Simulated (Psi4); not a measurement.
Geometry relaxation of NF$_{3}$ (part 1 of 4)

The run: geometry relaxation of NF$_{3}$. Method and program: B3LYP/6-31+G*, RKS (Psi4 1.11).

The geometry comes from this level: PBE0-D4/def2-TZVP.

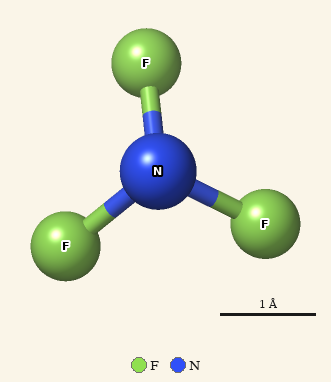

**Figure 1.** The input geometry (ball-and-stick view, seen on its broad side). Bond lengths as drawn: F–N 1.36 Å.

Input file (job.inp)
```
memory 1600 MB

molecule {
  0 1
  F      0.614010     0.000340     1.066930
  N      0.353420    -0.074150    -0.266250
  F     -0.636280    -1.006490    -0.312240
  F     -0.331150     1.080310    -0.488440
  units angstrom
  symmetry c1
}

set {
  basis        6-31+G*
  reference    rks
  geom_maxiter 60
}

optimize('b3lyp')
print_variables()
```

Machine: 1 thread of Intel Xeon (Granite Rapids), 12 GiB of memory available, shared host.

Command:
```bash
psi4 -i job.inp -o job.out -n 1
```

Log
```
Psi4 1.11 release

gradient() will perform analytic gradient computation.

   => Loading Basis Set <=

    Name: 6-31+G*
    Role: ORBITAL
    Keyword: BASIS

         ---------------------------------------------------------
                                   SCF
                              RKS Reference
                        1 Threads,   1525 MiB Core
         ---------------------------------------------------------

  ==> Geometry <==

    Molecular point group: c1
    Full point group: C1

    Geometry (in Angstrom), charge = 0, multiplicity = 1:

       Center              X                  Y                   Z               Mass
    ------------   -----------------  -----------------  -----------------  -----------------
         F            0.638876083295    -0.004879754942     1.048197062766    18.998403162730
         N            0.378286083295    -0.079369754942    -0.284982937234    14.003074004430
         F           -0.611413916705    -1.011709754942    -0.330972937234    18.998403162730
         F           -0.306283916705     1.075090245058    -0.507172937234    18.998403162730

  Running in c1 symmetry.

  Rotational constants: A =      0.36200  B =      0.36198  C =      0.19811 [cm^-1]
  Rotational constants: A =  10852.55565  B =  10852.01153  C =   5939.18195 [MHz]
  Nuclear repulsion =  134.276059580442933

  Charge       = 0
  Multiplicity = 1
  Electrons    = 34
  Nalpha       = 17
  Nbeta        = 17

  ==> Algorithm <==

  SCF Algorithm Type is DF.
  DIIS enabled.
  MOM disabled.
  Fractional occupation disabled.
  Guess Type is SAD.
  Energy threshold   = 1.00e-08
  Density threshold  = 1.00e-08
  Integral threshold = 1.00e-12

  ==> Primary Basis <==

  Basis Set: 6-31+G*
    Blend: 6-31+G*
    Number of shells: 32
    Number of basis functions: 76
    Number of Cartesian functions: 76
    Spherical Harmonics?: false
    Max angular momentum: 2

  ==> DFT Potential <==

   => LibXC <=

    Version 7.1.2

   => Composite Functional: B3LYP <=

    B3LYP Hyb-GGA Exchange-Correlation Functional

    Deriv               =              1
    GGA                 =           TRUE
    Meta                =          FALSE

    Exchange Hybrid     =           TRUE
    MP2 Hybrid          =          FALSE

   => Exchange Functionals <=

    0.0800   Slater exchange
    0.7200         Becke 88

   => Exact (HF) Exchange <=

    0.2000               HF

   => Correlation Functionals <=

    0.1900   Vosko, Wilk & Nusair (VWN5_RPA)
    0.8100   Lee, Yang & Parr

   => LibXC Density Thresholds  <==

    XC_HYB_GGA_XC_B3LYP:  1.00E-15

   => Molecular Quadrature <=

    Radial Scheme          =       TREUTLER
    Pruning Scheme         =           NONE
    Nuclear Scheme         =       TREUTLER

    Blocking Scheme        =         OCTREE
    BS radius alpha        =              1
    Pruning alpha          =              1
    Radial Points          =             75
    Spherical Points       =            302
    Total Points           =          88628
    Total Blocks           =            722
    Max Points             =            256
    Max Functions          =             75
    Weights Tolerance      =       1.00E-15

   => Loading Basis Set <=

    Name: (6-31+G* AUX)
    Role: JKFIT
    Keyword: DF_BASIS_SCF

  ==> Integral Setup <==

  DFHelper Memory: AOs need 0.020 GiB; user supplied 0.938 GiB.
  SCF_SUBTYPE=INCORE selected. In-core MEM_DF algorithm will be used.
  Using in-core AOs.

  ==> MemDFJK: Density-Fitted J/K Matrices <==

    J tasked:                   Yes
    K tasked:                   Yes
    wK tasked:                   No
    Memory [MiB]:               960
    Algorithm:                 Core
    Schwarz Cutoff:           1E-12
    Mask sparsity (%):       0.1039
    Fitting Condition:        1E-10

   => Auxiliary Basis Set <=

  Basis Set: (6-31+G* AUX)
    Blend: HEAVY-AUG-CC-PVDZ-JKFIT
    Number of shells: 112
    Number of basis functions: 404
    Number of Cartesian functions: 404
    Spherical Harmonics?: false
    Max angular momentum: 3

  Cached 100.0% of DFT collocation blocks in 0.179 [GiB].

  Minimum eigenvalue in the overlap matrix is 1.4591199102E-03.
  Reciprocal condition number of the overlap matrix is 1.7445480006E-04.
    Using symmetric orthogonalization.

  ==> Pre-Iterations <==

  SCF Guess: Superposition of Atomic Densities via on-the-fly atomic UHF (no occupation information).

   -------------------------
    Irrep   Nso     Nmo
   -------------------------
     A         76      76
   -------------------------
    Total      76      76
   -------------------------

  ==> Iterations <==

                           Total Energy        Delta E     RMS |[F,P]|

   @DF-RKS iter SAD:  -353.85344391288515   -3.53853e+02   0.00000e+00
   @DF-RKS iter   1:  -354.03188487371750   -1.78441e-01   6.20833e-03 ADIIS/DIIS
   @DF-RKS iter   2:  -353.88258807527006    1.49297e-01   1.10284e-02 ADIIS/DIIS
   @DF-RKS iter   3:  -354.09949251057668   -2.16904e-01   7.80725e-04 ADIIS/DIIS
   @DF-RKS iter   4:  -354.10081613019821   -1.32362e-03   1.86052e-04 ADIIS/DIIS
   @DF-RKS iter   5:  -354.10089386392195   -7.77337e-05   3.62043e-05 DIIS
   @DF-RKS iter   6:  -354.10089638969987   -2.52578e-06   2.29483e-06 DIIS
   @DF-RKS iter   7:  -354.10089640331137   -1.36115e-08   3.85313e-07 DIIS
   @DF-RKS iter   8:  -354.10089640352169   -2.10321e-10   3.39448e-07 DIIS
   @DF-RKS iter   9:  -354.10089640373155   -2.09866e-10   6.89807e-08 DIIS
   @DF-RKS iter  10:  -354.10089640374190   -1.03455e-11   5.54499e-09 DIIS
  Energy and wave function converged.

  ==> Post-Iterations <==

   Electrons on quadrature grid:
      Ntotal   =   33.9999994759 ; deviation = -5.241e-07

    Orbital Energies [Eh]
    ---------------------

    Doubly Occupied:

       1A    -24.801042     2A    -24.801036     3A    -24.801030
       4A    -14.648972     5A     -1.406191     6A     -1.270943
       7A     -1.270935     8A     -0.844856     9A     -0.655853
      10A     -0.655850    11A     -0.606100    12A     -0.513668
      13A     -0.513667    14A     -0.467703    15A     -0.467701
      16A     -0.451837    17A     -0.372264

    Virtual:

      18A     -0.000129    19A     -0.000122    20A      0.001060
      21A      0.047256    22A      0.089785    23A      0.098942
      24A      0.098945    25A      0.205298    26A      0.205300
      27A      0.232804    28A      0.232806    29A      0.241372
      30A      0.308745    31A      0.315481    32A      0.340009
      33A      0.340010    34A      0.389816    35A      0.414110
      36A      0.414113    37A      0.801514    38A      0.801515
      39A      0.814076    40A      1.139785    41A      1.139787
      42A      1.192850    43A      1.462904    44A      1.462909
      45A      1.489803    46A      1.515523    47A      1.524625
      48A      1.524628    49A      1.558284    50A      1.598658
      51A      1.598663    52A      1.716343    53A      1.748932
      54A      1.782660    55A      1.782679    56A      1.795085
      57A      1.822161    58A      1.822168    59A      1.976487
      60A      1.976491    61A      2.085927    62A      2.085942
      63A      2.092404    64A      2.157049    65A      2.157100
      66A      2.232032    67A      2.605860    68A      2.605868
      69A      2.675189    70A      3.038243    71A      3.038250
      72A      3.192123    73A      3.957968    74A      5.394078
      75A      5.394106    76A      6.528267

    Final Occupation by Irrep:
              A
    DOCC [    17 ]
    NA   [    17 ]
    NB   [    17 ]

  @DF-RKS Final Energy:  -354.10089640374190

   => Energetics <=

    Nuclear Repulsion Energy =            134.2760595804429329
    One-Electron Energy =                -757.5810877487298285
    Two-Electron Energy =                 299.9767299073842537
    DFT Exchange-Correlation Energy =     -30.7725981428392572
    Empirical Dispersion Energy =           0.0000000000000000
    VV10 Nonlocal Energy =                  0.0000000000000000
    Total Energy =                       -354.1008964037418991

Computation Completed

Properties will be evaluated at   0.000000,   0.000000,   0.000000 [a0]

Properties computed using the SCF density matrix

 Multipole Moments:

 ------------------------------------------------------------------------------------
     Multipole            Electronic (a.u.)      Nuclear  (a.u.)        Total (a.u.)
 ------------------------------------------------------------------------------------

 L = 1.  Multiply by 2.5417464519 to convert [e a0] to [Debye]
 Dipole X            :         -0.2010025            0.2619290            0.0609265
 Dipole Y            :          0.0422273           -0.0549564           -0.0127291
 Dipole Z            :          0.1514405           -0.1973249           -0.0458844
 Magnitude           :                                                    0.0773269

 ------------------------------------------------------------------------------------

	total time  =          2 seconds =       0.03 minutes

         ------------------------------------------------------------
                                   SCF GRAD
         ------------------------------------------------------------

  ==> Geometry <==

    Molecular point group: c1
    Full point group: C1

    Geometry (in Angstrom), charge = 0, multiplicity = 1:

       Center              X                  Y                   Z               Mass
    ------------   -----------------  -----------------  -----------------  -----------------
         F            0.638876083295    -0.004879754942     1.048197062766    18.998403162730
         N            0.378286083295    -0.079369754942    -0.284982937234    14.003074004430
         F           -0.611413916705    -1.011709754942    -0.330972937234    18.998403162730
         F           -0.306283916705     1.075090245058    -0.507172937234    18.998403162730

  Nuclear repulsion =  134.276059580442933

  ==> Basis Set <==

  Basis Set: 6-31+G*
    Blend: 6-31+G*
    Number of shells: 32
    Number of basis functions: 76
    Number of Cartesian functions: 76
    Spherical Harmonics?: false
    Max angular momentum: 2

  ==> DFJKGrad: Density-Fitted SCF Gradients <==

    Gradient:                    1
    J tasked:                  Yes
    K tasked:                  Yes
    wK tasked:                  No
    Integrals threads:           1
    Memory [MiB]:             1144
    Schwarz Cutoff:          1E-12
    Fitting Condition:       1E-10

   => Auxiliary Basis Set <=

  Basis Set: (6-31+G* AUX)
    Blend: HEAVY-AUG-CC-PVDZ-JKFIT
    Number of shells: 112
    Number of basis functions: 404
    Number of Cartesian functions: 404
    Spherical Harmonics?: false
    Max angular momentum: 3

   => Molecular Quadrature <=

    Radial Scheme          =       TREUTLER
    Pruning Scheme         =           NONE
    Nuclear Scheme         =       TREUTLER

    Blocking Scheme        =         OCTREE
    BS radius alpha        =              1
    Pruning alpha          =              1
    Radial Points          =             75
    Spherical Points       =            302
    Total Points           =          88628
    Total Blocks           =            722
    Max Points             =            256
    Max Functions          =             75
    Weights Tolerance      =       1.00E-15

  -Total Gradient:
     Atom            X                  Y                   Z
    ------   -----------------  -----------------  -----------------
       1       -0.004812529909    -0.001105144455    -0.020381247488
       2       -0.019883715531     0.004182005459     0.014975754308
       3        0.014738556000     0.014909114730     0.001352982923
       4        0.009867394550    -0.017983858710     0.004067838993

	total time  =          0 seconds =       0.00 minutes

    			-----------------------------------------

    			 OPTKING 3.0: for geometry optimizations

    			        with contributions from

    			-----------------------------------------

	                            ===> Fragment 1 <==

	 Z (Atomic Numbers)          Masses                          Geom
	       9.000000            18.998403          1.20730083 -0.00922140  1.98080537
	       7.000000            14.003074          0.71485709 -0.14998710 -0.53853970
	       9.000000            18.998403         -1.15540485 -1.91185436 -0.62544821
	       9.000000            18.998403         -0.57879272  2.03162612 -0.95841795

	 - Coordinate -           - BOHR/RAD -       - ANG/DEG -
	 R(1,2)           =         2.570878           1.360450
	 R(2,3)           =         2.570916           1.360470
	 R(2,4)           =         2.570849           1.360435
	 B(1,2,3)         =         1.782366         102.122035
	 B(1,2,4)         =         1.782342         102.120670
	 B(3,2,4)         =         1.782337         102.120368
	 O(1,2,3,4)       =        -1.230146         -70.482196
	 O(3,2,1,4)       =         1.230150          70.482379
	 O(4,2,1,3)       =        -1.230164         -70.483206

	        --- Internal Coordinate Step in ANG or DEG, aJ/ANG or AJ/DEG ---
	-------------------------------------------------------------------------------
	           Coordinate      Previous         Force          Change          New
	           ----------      --------        ------          ------        ------
	               R(1,2)       1.36045        0.17240        0.02085       1.38130
	               R(2,3)       1.36047        0.17312        0.02094       1.38141
	               R(2,4)       1.36043        0.17235        0.02084       1.38128
	             B(1,2,3)     102.12203        0.00004        0.18529     102.30733
	             B(1,2,4)     102.12067        0.00002        0.14217     102.26284
	             B(3,2,4)     102.12037        0.00004        0.19797     102.31834
	           O(1,2,3,4)     -70.48220        0.00006        0.31460     -70.16759
	           O(3,2,1,4)      70.48238       -0.00007       -0.34828      70.13410
	           O(4,2,1,3)     -70.48321        0.00006        0.32228     -70.16093
	-------------------------------------------------------------------------------

	                                 ==> Convergence Check <==

	Measures of convergence in internal coordinates in au.

	Criteria marked as inactive (o), active & met (*), and active & unmet ( ).

	----------------------------------------------------------------------------------------------~
	   Step    Total Energy     Delta E     Max Force     RMS Force      Max Disp      RMS Disp   ~
	----------------------------------------------------------------------------------------------~
	  Convergence Criteria     1.00e-06 *    3.00e-04 *             o    1.20e-03 *             o~
	----------------------------------------------------------------------------------------------~
	     1    -354.10089640   -3.54e+02      2.10e-02      1.21e-02 o    3.96e-02      2.31e-02 o  ~
	----------------------------------------------------------------------------------------------

Next Geometry in Ang
	Fragment 1 (Ang)

	    F   0.6497406392  -0.0047462084   1.0651940801
	    N   0.3817662709  -0.0802359852  -0.2877601992
	    F  -0.6212437134  -1.0288449395  -0.3367933594
	    F  -0.3107988635   1.0929581134  -0.5155722704

    Structure for next step:
    Molecular point group: c1
    Full point group: C1

    Geometry (in Angstrom), charge = 0, multiplicity = 1:

    F            0.649985499779    -0.004807155053     1.064998676241
    N            0.382011131508    -0.080296931796    -0.287955603053
    F           -0.620998852837    -1.028905886143    -0.336988763282
    F           -0.310554002852     1.092897166758    -0.515767674230

gradient() will perform analytic gradient computation.

  ==> Geometry <==

    Molecular point group: c1
    Full point group: C1

    Geometry (in Angstrom), charge = 0, multiplicity = 1:

       Center              X                  Y                   Z               Mass
    ------------   -----------------  -----------------  -----------------  -----------------
         F            0.649985499779    -0.004807155053     1.064998676241    18.998403162730
         N            0.382011131508    -0.080296931796    -0.287955603053    14.003074004430
         F           -0.620998852837    -1.028905886143    -0.336988763282    18.998403162730
         F           -0.310554002852     1.092897166758    -0.515767674230    18.998403162730

  Running in c1 symmetry.

  Rotational constants: A =      0.35083  B =      0.35048  C =      0.19169 [cm^-1]
  Rotational constants: A =  10517.46898  B =  10507.23397  C =   5746.81302 [MHz]
  Nuclear repulsion =  132.172803662224140

  Charge       = 0
  Multiplicity = 1
  Electrons    = 34
  Nalpha       = 17
  Nbeta        = 17

  ==> Algorithm <==
```

Timing: the Psi4 run behind this (4 atoms in its input) needed 9.9 s of wall time on one thread of Intel Xeon 6975P-C (Granite Rapids). The machine was shared with other jobs, which can slow a run.
